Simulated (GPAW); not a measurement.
**Work function of OH/Ti(0001) at several levels**

How far do functional and basis move the work function of OH/Ti(0001)?

Program: GPAW 26.7.0. Level of theory: GPAW, PAW setups; slab in vacuum, relaxation, in the first sound run; inputs show where later runs differ. Results are calculated unless marked as measured.

## Step 1: Starting point

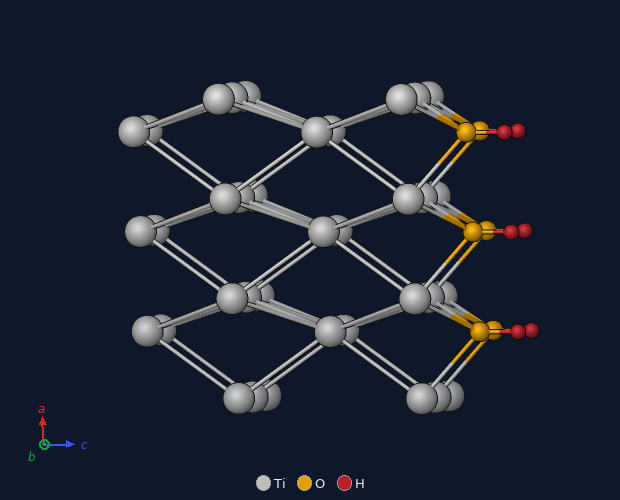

Start, viewed from the side, with the c axis across the page; titanium light grey, oxygen orange, hydrogen red. 3×2×1 cells are drawn. Bonds to atoms that aren't drawn are left out. Some periodic images of atoms are drawn too.

The cell holds 6 atoms: 4 Ti, 1 O and 1 H. Its edges and angles: a = 2.950 Å, b = 2.950 Å, c = 27.492 Å, α = 90.0°, β = 90.0°, γ = 60.0°. Vacuum lies along c.

## Step 2: Relaxation

Forces are removed first; all later runs use this geometry. The lowest 2 atoms are held at bulk positions and keep their forces.

run.py reads:

```python
import json
import numpy as np
from ase import Atoms
from ase.constraints import FixAtoms
from ase.optimize import BFGS
from gpaw import GPAW, PW

slab = Atoms(
    ['Ti', 'Ti', 'Ti', 'Ti', 'O', 'H'],
    positions=[
        [2.95000, 1.70318, 9.00000],
        [0.00000, 0.00000, 11.34230],
        [2.95000, 1.70318, 13.68460],
        [0.00000, 0.00000, 16.02690],
        [2.95000, 1.70318, 17.51242],
        [2.95000, 1.70318, 18.49242]],
    cell=[[2.95, 0.0, 0.0], [1.475, 2.55477, 0.0], [0.0, 0.0, 27.49242]],
    pbc=[True, True, False])

slab.calc = GPAW(mode=PW(500), xc='PBE', kpts={'size': (12, 12, 1), 'gamma': True},
                 occupations={'name': 'fermi-dirac', 'width': 0.1}, nbands='160%',
                 convergence={'density': 1e-05}, maxiter=200,
                 poissonsolver={'dipolelayer': 'xy'},
                 symmetry={'tolerance': 1e-3, 'extra_ids': [1, 1, 0, 0, 0, 0]}, txt='slab.txt')
result = {}
slab.set_constraint(FixAtoms([0, 1]))
path = []
opt = BFGS(slab, maxstep=0.2)
opt.attach(lambda: path.append((slab.get_potential_energy(), slab.positions.tolist(), slab.get_forces().tolist())))
result['relaxed'] = bool(opt.run(fmax=0.03, steps=40))
result['path'] = path
energy = slab.get_potential_energy()
fermi = slab.calc.get_fermi_level()
v = slab.calc.get_electrostatic_potential().mean((0, 1)) - fermi
n = slab.calc.get_pseudo_density().mean((0, 1))
L = slab.cell[2, 2]
z = np.arange(len(v)) * L / len(v)
low, high = slab.positions[:, 2].min(), slab.positions[:, 2].max()
below, above = np.interp([low - 6.8, high + 6.8], z, v)
slopes = [np.interp(x, z, np.gradient(v, z)) for x in (low - 6.8, high + 6.8)]
eps = np.array([[slab.calc.get_eigenvalues(k, s) for k in range(len(slab.calc.get_ibz_k_points()))]
                for s in range(slab.calc.get_number_of_spins())]) - fermi
top, bottom = eps[eps < 0].max(), eps[eps > 0].min()
dipole = slab.get_dipole_moment()[2]
print(f'energy {energy:.4f} eV, Fermi level {fermi:.4f} eV, dipole {dipole:.5f} e A')
print(f'potential 6.8 A off the faces, from the Fermi level: lower {below:.4f} eV, upper {above:.4f} eV')
print(f'slope of the potential there: lower {slopes[0]:.5f}, upper {slopes[1]:.5f} eV/A')
print(f'nearest levels on the mesh: {top:.4f} and {bottom:.4f} eV')
print('magnetic moment', round(slab.get_magnetic_moment(), 3))
result.update(energy=energy, fermi=fermi, dipole=dipole, below=below, above=above, slopes=slopes, edges=[top, bottom],
              z=z.tolist(), v=v.tolist(), n=n.tolist(), positions=slab.positions.tolist(),
              forces=slab.get_forces(apply_constraint=False).tolist(), moments=slab.get_magnetic_moments().tolist())
json.dump(result, open('result.json', 'w'))
```

Run with:

```sh
> OMP_NUM_THREADS=1 OPENBLAS_NUM_THREADS=1 python run.py
```

The program printed:

```text
Step          Energy          fmax
BFGS:    0      -37.345390        1.912555
BFGS:    1      -37.427320        1.429957
BFGS:    2      -37.545283        0.799421
BFGS:    3      -37.554950        0.448471
BFGS:    4      -37.564430        0.437954
BFGS:    5      -37.573596        0.615281
BFGS:    6      -37.585274        0.467992
BFGS:    7      -37.587418        0.190059
BFGS:    8      -37.588013        0.080213
BFGS:    9      -37.588303        0.129917
BFGS:   10      -37.589900        0.297670
BFGS:   11      -37.592097        0.403563
BFGS:   12      -37.594848        0.372432
BFGS:   13      -37.596462        0.178462
BFGS:   14      -37.596823        0.023122
energy -37.4834 eV, Fermi level 1.3807 eV, dipole 0.10087 e A
potential 6.8 A off the faces, from the Fermi level: lower 4.4048 eV, upper 1.9841 eV
slope of the potential there: lower 0.00029, upper 0.00096 eV/A
nearest levels on the mesh: -0.0069 and 0.0382 eV
magnetic moment 0.0
```

It took 21 min on 1 thread of Intel Xeon Platinum 8488C (Sapphire Rapids), shared host; peak memory 0.29 GiB.

This run has no spin polarisation, although Ti can carry a moment.

Step by step:

```csv
step,energy less that of the first step (eV),largest force (eV/Å)
1,0.0000,1.9126
2,-0.0799,1.4300
3,-0.1932,0.7994
4,-0.2028,0.4485
5,-0.2132,0.4380
6,-0.2238,0.6153
7,-0.2391,0.4680
8,-0.2416,0.1901
9,-0.2422,0.0802
10,-0.2425,0.1299
11,-0.2442,0.2977
12,-0.2466,0.4036
13,-0.2495,0.3724
14,-0.2512,0.1785
15,-0.2516,0.0231
```

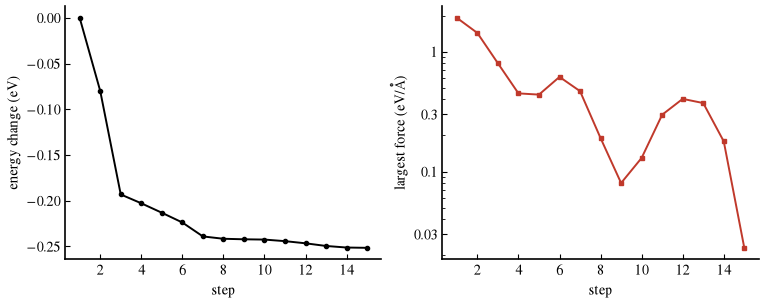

Energy and largest force along the relaxation.

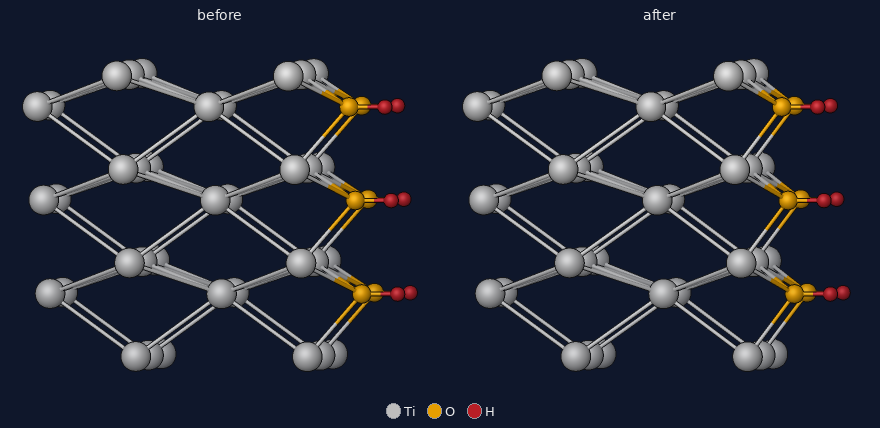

Before and after, at one scale. Bonds to atoms that aren't drawn are left out.

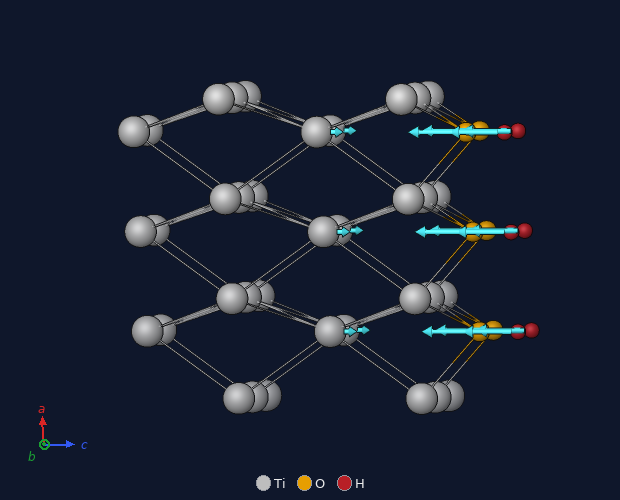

Displacements in the relaxation, exaggerated; the longest in the cell stands for 0.20 Å. Bonds to atoms that aren't drawn are left out. 3×2×1 cells are drawn. Some periodic images of atoms are drawn too.

The atoms that moved most (Å):

```csv
atom,dx,dy,dz,length
O5,0.000,0.000,-0.199,0.199
H6,0.000,0.000,-0.197,0.197
Ti3,0.000,0.000,0.055,0.055
```

Final coordinates:

```xyz
6
Lattice="2.9500 0.0000 0.0000 1.4750 2.5548 0.0000 0.0000 0.0000 27.4924" Properties=species:S:1:pos:R:3
Ti    2.9500    1.7032    9.0000
Ti    0.0000    0.0000   11.3423
Ti    2.9500    1.7032   13.7396
Ti    0.0000    0.0000   16.0312
O     2.9500    1.7032   17.3137
H     2.9500    1.7032   18.2957
```

Numbers from this step:

```yaml
dipole_along_the_normal: 0.1009 e·Å
levels_nearest_the_fermi_level_on_the_mesh: -0.006911, 0.03824 eV from the Fermi level
upper_work_function: 1.984 eV
lower_work_function: 4.405 eV
```

The electrostatic potential energy of an electron (without an applied field's), less the Fermi level, planar mean oscillates, so the rows of the table below give means over windows of 2 Å about each position, cut where the curve ends. Its maxima inside the range that stand out by 2 % of the span (Å: eV): 3.1: 4.40, 10.2: -0.210, 12.5: -0.101, 14.9: -0.363, 16.9: -6.06, 17.9: -0.458. Its minima: 9.0: -19.6, 11.4: -19.5, 13.7: -19.5, 16.0: -20.1, 17.3: -11.6, 18.3: -1.64.

Table of electrostatic potential energy of an electron (without an applied field's), less the Fermi level, planar mean by z; means over each step:

| z (Å) | electrostatic potential energy of an electron (without an applied field's), less the Fermi level, planar mean (eV) |
| --- | --- |
| 0 | 4.18 |
| 2 | 4.40 |
| 4 | 4.40 |
| 6 | 4.26 |
| 8 | -3.90 |
| 10 | -6.73 |
| 12 | -8.09 |
| 14 | -9.39 |
| 16 | -10.6 |
| 18 | -3.45 |
| 20 | 1.55 |
| 22 | 1.95 |
| 24 | 1.98 |
| 26 | 1.98 |

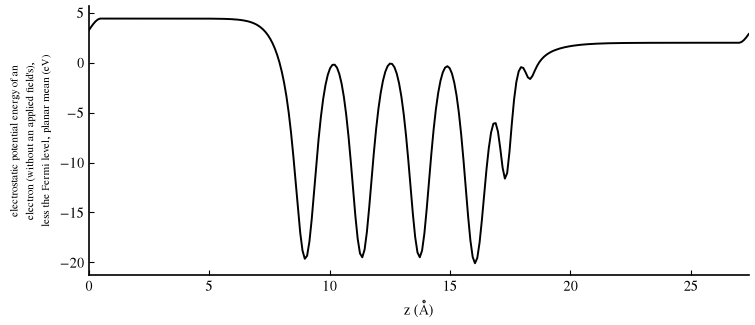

Electrostatic potential energy of an electron (without an applied field's), less the Fermi level, planar mean, plotted against z.

The pseudo valence density, planar mean oscillates, so the rows of the table below give means over windows of 2.29 Å about each position, cut where the curve ends. Its maxima inside the range that stand out by 2 % of the span (Å: e/Å³): 9.0: 1.62, 11.3: 1.58, 13.7: 1.62, 16.0: 1.62, 17.4: 0.966. Its minima: 10.1: 0.192, 12.6: 0.180, 14.9: 0.205, 16.8: 0.549.

The pseudo valence density, planar mean by z; means over each step:

```csv
z (Å),"pseudo valence density, planar mean (e/Å³)"
3.44,1.5e-5
5.72,0.00260
8.02,0.450
10.30,0.664
12.59,0.622
14.88,0.698
17.18,0.725
19.46,0.0252
21.75,4.5e-4
24.04,2.7e-5
```

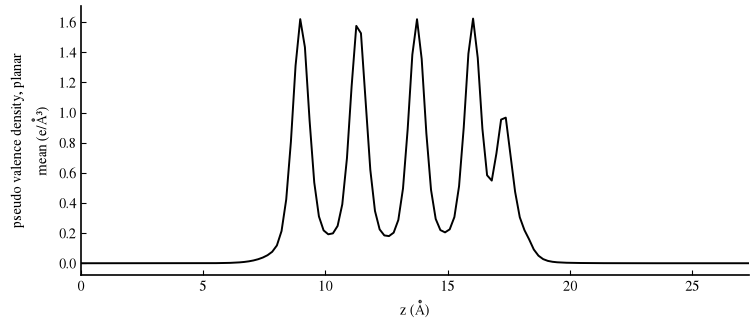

Pseudo valence density, planar mean, plotted against z.

The relaxation lowered the energy of the cell by 0.252 eV (energies extrapolated to zero smearing; the optimiser's log prints free energies). The largest force left on a free atom is 0.023 eV/Å.

## Step 3: Plane waves, PBE

With the geometry fixed, the planar mean of the potential gives the vacuum level on each side.

This step: GPAW, PAW setups; slab in vacuum (GPAW 26.7.0).

run.py, as its differences from that of step 2:

```diff
@@ -3,4 +3,2 @@
 from ase import Atoms
-from ase.constraints import FixAtoms
-from ase.optimize import BFGS
 from gpaw import GPAW, PW
@@ -12,6 +10,6 @@
         [0.00000, 0.00000, 11.34230],
-        [2.95000, 1.70318, 13.68460],
-        [0.00000, 0.00000, 16.02690],
-        [2.95000, 1.70318, 17.51242],
-        [2.95000, 1.70318, 18.49242]],
+        [2.95000, 1.70318, 13.73963],
+        [-0.00000, -0.00000, 16.03117],
+        [2.95000, 1.70318, 17.31372],
+        [2.95000, 1.70318, 18.29574]],
     cell=[[2.95, 0.0, 0.0], [1.475, 2.55477, 0.0], [0.0, 0.0, 27.49242]],
@@ -23,10 +21,4 @@
                  poissonsolver={'dipolelayer': 'xy'},
-                 symmetry={'tolerance': 1e-3, 'extra_ids': [1, 1, 0, 0, 0, 0]}, txt='slab.txt')
+                 symmetry={'tolerance': 1e-3}, txt='slab.txt')
 result = {}
-slab.set_constraint(FixAtoms([0, 1]))
-path = []
-opt = BFGS(slab, maxstep=0.2)
-opt.attach(lambda: path.append((slab.get_potential_energy(), slab.positions.tolist(), slab.get_forces().tolist())))
-result['relaxed'] = bool(opt.run(fmax=0.03, steps=40))
-result['path'] = path
 energy = slab.get_potential_energy()
```

The program printed:

```text
energy -37.4834 eV, Fermi level 1.3808 eV, dipole 0.10091 e A
potential 6.8 A off the faces, from the Fermi level: lower 4.4049 eV, upper 1.9837 eV
slope of the potential there: lower 0.00029, upper 0.00097 eV/A
nearest levels on the mesh: -0.0069 and 0.0383 eV
magnetic moment 0.0
```

It took 2.3 min on 1 thread; peak memory 0.29 GiB.

Numbers from this step:

| Quantity | Value |
| --- | --- |
| levels nearest the Fermi level on the mesh | -0.006913, 0.03829 eV from the Fermi level |

The electrostatic potential energy of an electron (without an applied field's), less the Fermi level, planar mean oscillates, so the rows of the table below give means over windows of 2.5 Å about each position, cut where the curve ends. Its maxima inside the range that stand out by 2 % of the span (Å: eV): 3.1: 4.41, 10.2: -0.210, 12.5: -0.101, 14.9: -0.363, 16.9: -6.06, 17.9: -0.458. Its minima: 9.0: -19.6, 11.4: -19.5, 13.7: -19.5, 16.0: -20.1, 17.3: -11.6, 18.3: -1.64.

Table of electrostatic potential energy of an electron (without an applied field's), less the Fermi level, planar mean by z; means over each step:

| z (Å) | electrostatic potential energy of an electron (without an applied field's), less the Fermi level, planar mean (eV) |
| --- | --- |
| 0.0 | 4.22 |
| 2.5 | 4.40 |
| 5.0 | 4.38 |
| 7.5 | -0.0665 |
| 10.0 | -8.85 |
| 12.5 | -8.56 |
| 15.0 | -9.37 |
| 17.5 | -5.74 |
| 20.0 | 1.48 |
| 22.5 | 1.96 |
| 25.0 | 1.98 |

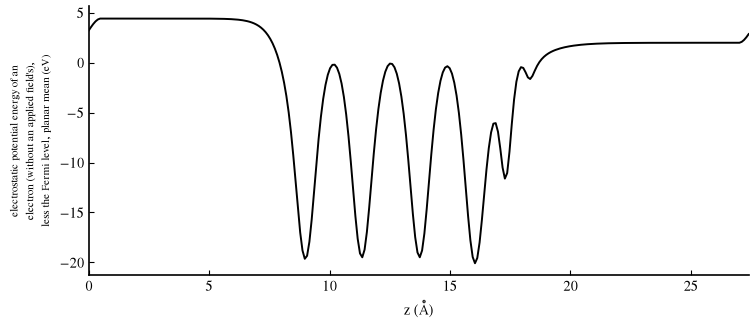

Electrostatic potential energy of an electron (without an applied field's), less the Fermi level, planar mean against z.

The pseudo valence density, planar mean oscillates, so the rows of the table below give means over windows of 2.29 Å about each position, cut where the curve ends. Its maxima inside the range that stand out by 2 % of the span (Å: e/Å³): 9.0: 1.62, 11.3: 1.58, 13.7: 1.62, 16.0: 1.62, 17.4: 0.966. Its minima: 10.1: 0.192, 12.6: 0.180, 14.9: 0.205, 16.8: 0.549.

The pseudo valence density, planar mean by z; means over each step:

```
z (Å)  pseudo valence density, planar mean (e/Å³)
 3.44                                      1.5e-5
 5.72                                     0.00260
 8.02                                       0.450
10.30                                       0.664
12.59                                       0.622
14.88                                       0.698
17.18                                       0.725
19.46                                      0.0252
21.75                                      4.5e-4
24.04                                      2.7e-5
```

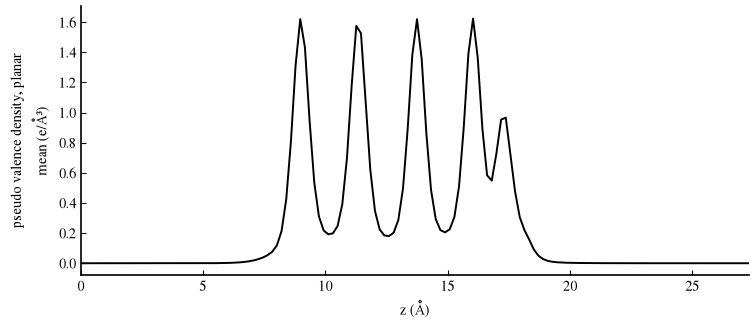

Pseudo valence density, planar mean against z.

Force by atom:

| atom | x (eV/Å) | y (eV/Å) | z (eV/Å) | size |
| --- | --- | --- | --- | --- |
| Ti1 | 0.000 | 0.000 | 0.545 | 0.545 |
| Ti2 | 0.000 | 0.000 | -0.512 | 0.512 |
| Ti3 | 0.000 | 0.000 | 0.001 | 0.001 |
| Ti4 | 0.000 | 0.000 | 0.007 | 0.007 |
| O5 | 0.000 | 0.000 | 0.021 | 0.021 |
| H6 | 0.000 | 0.000 | -0.023 | 0.023 |

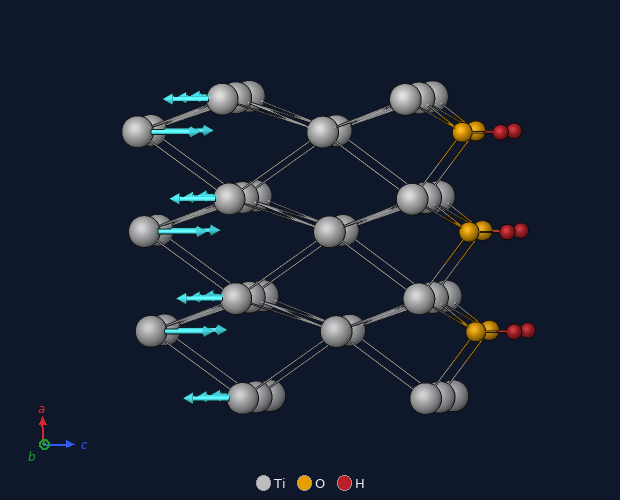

Force as arrows, the longest 0.545 eV/Å. Bonds to atoms that aren't drawn are left out. 3×2×1 cells are drawn. Some periodic images of atoms are drawn too.

The potential is flat to 9.7e-4 eV/Å where it is read, so the vacuum is wide enough.

## Step 4: Self-consistent run: xc = "revPBE"

The same geometry under revPBE, to see how far the functional moves the levels against the vacuum.

run.py, as its differences from that of step 3:

```diff
@@ -17,3 +17,3 @@
 
-slab.calc = GPAW(mode=PW(500), xc='PBE', kpts={'size': (12, 12, 1), 'gamma': True},
+slab.calc = GPAW(mode=PW(500), xc='revPBE', kpts={'size': (12, 12, 1), 'gamma': True},
                  occupations={'name': 'fermi-dirac', 'width': 0.1}, nbands='160%',
```

The program printed:

```text
energy -35.8052 eV, Fermi level 1.4980 eV, dipole 0.10324 e A
potential 6.8 A off the faces, from the Fermi level: lower 4.3046 eV, upper 1.8273 eV
slope of the potential there: lower 0.00028, upper 0.00131 eV/A
nearest levels on the mesh: -0.0052 and 0.0341 eV
magnetic moment 0.0
```

The job ended after 2.2 min (1 thread; peak memory 0.29 GiB).

This step gave:

```
dipole along the normal                    : 0.1032 e·Å
levels nearest the Fermi level on the mesh : -0.005155, 0.03409 eV from the Fermi level
upper work function                        : 1.827 eV
lower work function                        : 4.305 eV
```

The electrostatic potential energy of an electron (without an applied field's), less the Fermi level, planar mean oscillates, so the rows of the table below give means over windows of 2 Å about each position, cut where the curve ends. Its maxima inside the range that stand out by 2 % of the span (Å: eV): 2.7: 4.30, 10.2: -0.288, 12.5: -0.181, 14.9: -0.440, 16.9: -6.18, 17.9: -0.591. Its minima: 9.0: -19.7, 11.4: -19.6, 13.7: -19.6, 16.0: -20.2, 17.3: -11.7, 18.3: -1.78.

The electrostatic potential energy of an electron (without an applied field's), less the Fermi level, planar mean by z; means over each step:

```csv
z (Å),"electrostatic potential energy of an electron (without an applied field's), less the Fermi level, planar mean (eV)"
0,4.07
2,4.30
4,4.30
6,4.16
8,-3.99
10,-6.81
12,-8.17
14,-9.48
16,-10.7
18,-3.59
20,1.37
22,1.78
24,1.82
26,1.83
```

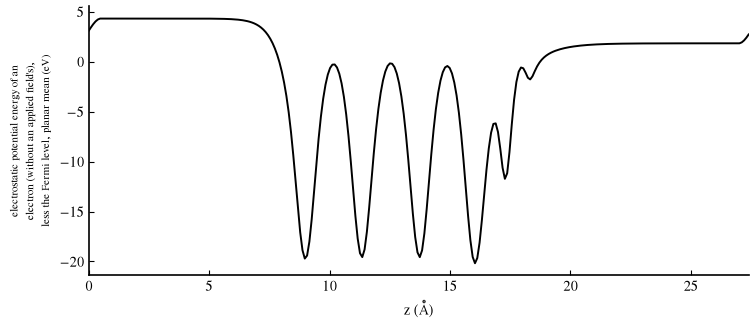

Electrostatic potential energy of an electron (without an applied field's), less the Fermi level, planar mean against z.

The pseudo valence density, planar mean oscillates, so the rows of the table below give means over windows of 2.29 Å about each position, cut where the curve ends. Its maxima inside the range that stand out by 2 % of the span (Å: e/Å³): 9.0: 1.62, 11.3: 1.58, 13.7: 1.62, 16.0: 1.62, 17.4: 0.967. Its minima: 10.1: 0.192, 12.6: 0.181, 14.9: 0.205, 16.8: 0.548.

Pseudo valence density, planar mean against z; means over each step:

```csv
z (Å),"pseudo valence density, planar mean (e/Å³)"
3.44,1.6e-5
5.72,0.00256
8.02,0.450
10.30,0.664
12.59,0.622
14.88,0.698
17.18,0.725
19.46,0.0251
21.75,4.6e-4
24.04,3.4e-5
```

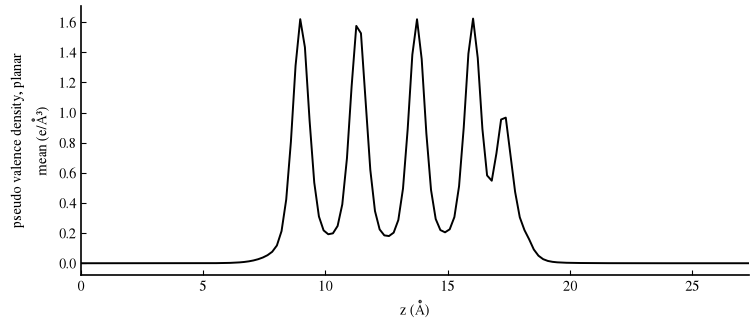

Pseudo valence density, planar mean against z.

Force by atom:

```csv
atom,x (eV/Å),y (eV/Å),z (eV/Å),size
Ti1,0.000,0.000,0.432,0.432
Ti2,0.000,0.000,-0.506,0.506
Ti3,0.000,0.000,0.002,0.002
Ti4,0.000,0.000,-0.106,0.106
O5,0.000,0.000,0.275,0.275
H6,0.000,0.000,-0.046,0.046
```

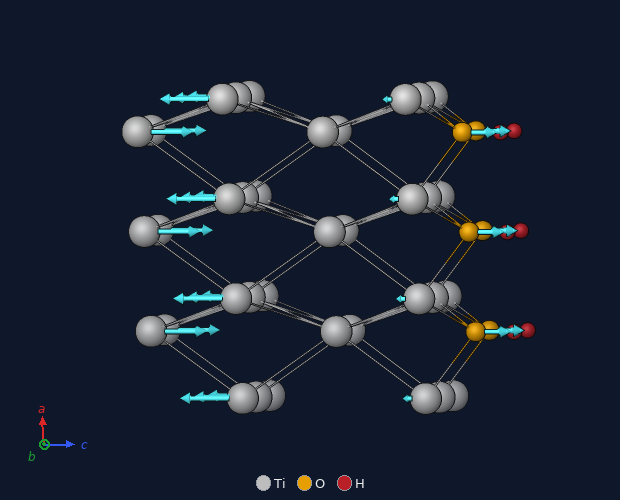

Force as arrows, the longest 0.506 eV/Å. Bonds to atoms that aren't drawn are left out. 3×2×1 cells are drawn. Some periodic images of atoms are drawn too.

The upper face's work function is 1.827 eV, against 1.984 eV in the first plane-wave PBE run at this geometry.

[end of part 1 of 2]

[Logs are printed without paths, hosts, clocks, repeated set-up lines and the standing remarks that a program may print on its own settings, such as how far it seeks lower states.]

[Hosts, paths, dates, database ids (printed as entryN), source tags and the programs' standing remarks are cut or masked in the printed files.]
